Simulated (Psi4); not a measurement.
# UPBE/6-31G(d) (spherical functions, sweep point 3) run of AlNH3O (SMILES [NH2][Al][OH])

Aim: the vertical ionisation energy of AlNH3O at UPBE/6-31G* (spherical functions, sweep point 3), from 2 runs. 

The calculation is run with Psi4 1.11.

4 further runs of the same task are left out: 4 set aside as unsound or not needed.

## (1) The structure to begin with

AlNH3O has 6 atoms, charge 0, and is taken as a doublet. SMILES: `[NH2][Al][OH]`. Geometry: relaxed at PBE0-D4/def2-TZVP. This is one conformer, not always the lowest.

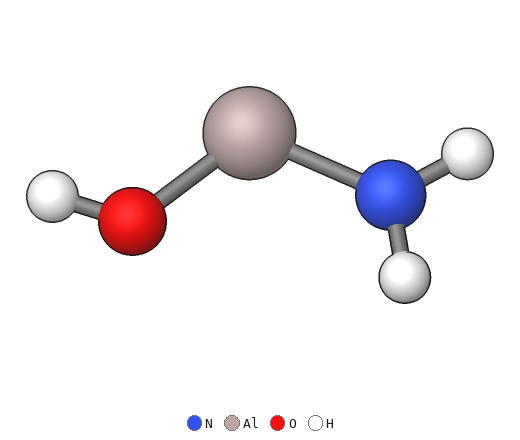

Viewed from a chosen angle; nitrogen blue, aluminium light grey, oxygen red, hydrogen white.

## (2) A single-point energy at UPBE/6-31G(d) (spherical functions, sweep point 3)

input.dat

```
memory 1600 mb

molecule system {
  0 2
  N     -1.74591797     0.45391222    -1.43770364
  Al     1.12476499     1.13629232     0.13360364
  O      2.25652197    -1.16879561     2.08096641
  H     -2.71043418    -1.17843321    -1.24192801
  H     -2.63560103     1.62818803    -2.63956945
  H      3.79022369    -0.99229519     3.01751468
  units au
  symmetry c1
}

set basis 6-31G*
set reference uks
set puream true
set scf_type pk
set dft_radial_points 35
set dft_spherical_points 110
set maxiter 150

E = energy("pbe")
```

Launch:

```sh
$ psi4 -i input.dat -o output.dat -n 1
```

output.dat:

```text
[...]
  Running in c1 symmetry.
[...]
  Nuclear repulsion =   93.731213377113235
[...]
  Multiplicity = 2
[...]
  Nalpha       = 16
  Nbeta        = 15
[...]
    Number of basis functions: 52
[...]
   @UKS iter   1:  -373.32431008331315    3.60882e-02   2.29887e-02 ADIIS/DIIS
[...]
   @UKS iter  10:  -373.93330334652148   -6.04496e-09   4.78826e-07 DIIS
[...]
   @S^2 Observed:                7.522191585E-01
[...]
    Orbital Energies [Eh]
    ---------------------
    Alpha Occupied:
       1A    -55.367406     2A    -18.743063     3A    -13.960948
       4A     -3.920155     5A     -2.525021     6A     -2.523754
       7A     -2.519514     8A     -0.877009     9A     -0.743203
      10A     -0.441987    11A     -0.421433    12A     -0.356638
      13A     -0.288701    14A     -0.259306    15A     -0.204097
      16A     -0.162690
    Alpha Virtual:
      17A     -0.024336    18A      0.010091    19A      0.027639
      20A      0.099509    21A      0.127777    22A      0.142793
      23A      0.153139    24A      0.171204    25A      0.275230
[...]
  @UKS Final Energy:  -373.93330334652148
   => Energetics <=
    Nuclear Repulsion Energy =             93.7312133771132352
    One-Electron Energy =                -703.9662579373951985
    Two-Electron Energy =                 271.3649763573767473
    DFT Exchange-Correlation Energy =     -35.0632351436162608
    Empirical Dispersion Energy =           0.0000000000000000
    VV10 Nonlocal Energy =                  0.0000000000000000
    Total Energy =                       -373.9333033465214839
[...]
 Multipole Moments:
 ------------------------------------------------------------------------------------
     Multipole            Electronic (a.u.)      Nuclear  (a.u.)        Total (a.u.)
 ------------------------------------------------------------------------------------
 L = 1.  Multiply by 2.5417464519 to convert [e a0] to [Debye]
 Dipole X            :          1.9809431           -1.9880953           -0.0071522
 Dipole Y            :          1.3075177           -1.1262401            0.1812776
 Dipole Z            :          0.6527213           -0.7510462           -0.0983249
 Magnitude           :                                                    0.2063504
[...]
```

It took 1.4 s on 1 thread of AMD EPYC 9R45 (Zen 5), shared host; peak memory 0.23 GiB.

## (3) The singlet cation, same level

input.dat

```
memory 1600 MB

molecule {
  1 1
  N     -1.74591797     0.45391222    -1.43770364
  Al     1.12476499     1.13629232     0.13360364
  O      2.25652197    -1.16879561     2.08096641
  H     -2.71043418    -1.17843321    -1.24192801
  H     -2.63560103     1.62818803    -2.63956945
  H      3.79022369    -0.99229519     3.01751468
  units bohr
  symmetry c1
}

set {
  basis 6-31G*
  puream true
  scf_type pk
  dft_radial_points 35
  dft_spherical_points 110
}

energy_value, wavefunction = energy('pbe', return_wfn=True)
print_variables()
```

Launch:

```sh
$ psi4 input.dat output.dat -n 1
```

output.dat:

```text
[...]
  Running in c1 symmetry.
[...]
  Nuclear repulsion =   93.731213377113235
[...]
  Multiplicity = 1
[...]
  Nalpha       = 15
  Nbeta        = 15
[...]
    Number of basis functions: 52
[...]
   @RKS iter   1:  -373.06872126030981    2.91677e-01   2.20438e-02 ADIIS/DIIS
[...]
   @RKS iter  10:  -373.65016661463125   -2.82876e-09   3.33360e-07 DIIS
[...]
    Orbital Energies [Eh]
    ---------------------
    Doubly Occupied:
       1A    -55.688910     2A    -19.001675     3A    -14.194450
       4A     -4.234111     5A     -2.839624     6A     -2.837555
       7A     -2.831389     8A     -1.123025     9A     -0.964809
      10A     -0.681884    11A     -0.638926    12A     -0.591538
      13A     -0.534445    14A     -0.499125    15A     -0.428620
[...]
  @RKS Final Energy:  -373.65016661463125
   => Energetics <=
    Nuclear Repulsion Energy =             93.7312133771132352
    One-Electron Energy =                -695.8415304523814484
    Two-Electron Energy =                 263.2225496928840585
    DFT Exchange-Correlation Energy =     -34.7623992322471054
    Empirical Dispersion Energy =           0.0000000000000000
    VV10 Nonlocal Energy =                  0.0000000000000000
    Total Energy =                       -373.6501666146312459
[...]
 Multipole Moments:
 ------------------------------------------------------------------------------------
     Multipole            Electronic (a.u.)      Nuclear  (a.u.)        Total (a.u.)
 ------------------------------------------------------------------------------------
 L = 1.  Multiply by 2.5417464519 to convert [e a0] to [Debye]
 Dipole X            :          2.6377705           -1.9880953            0.6496753
 Dipole Y            :          2.5383424           -1.1262401            1.4121024
 Dipole Z            :          0.4578774           -0.7510462           -0.2931688
 Magnitude           :                                                    1.5817898
[...]
```

Run time: 1.3 s. Hardware: 1 thread of AMD EPYC 9R45 (Zen 5), shared host; peak memory 0.23 GiB.

## (4) Summary of results

Level: UPBE/6-31G* (spherical functions, sweep point 3).

| quantity | value |
| --- | --- |
| doublet AlNH3O: total energy | -373.93330 Eh |
| doublet AlNH3O: dipole moment | 0.52 D |
| doublet AlNH3O: HOMO energy (highest over α and β) | -4.43 eV |
| doublet AlNH3O: LUMO energy (lowest over α and β) | -2.86 eV |
| doublet AlNH3O: ⟨S²⟩ | 0.752 |
| singlet cation: total energy | -373.65017 Eh |
| singlet cation: HOMO energy | -11.66 eV |
| singlet cation: LUMO energy | -10.75 eV |
| singlet cation: HOMO–LUMO gap | 0.92 eV |
| vertical ionisation energy (to the singlet cation) | 7.705 eV |

What this shows: Removing an electron at fixed nuclei costs 7.70 eV (178 kcal/mol). Only the singlet of the ionised species was computed; a triplet could lie lower.
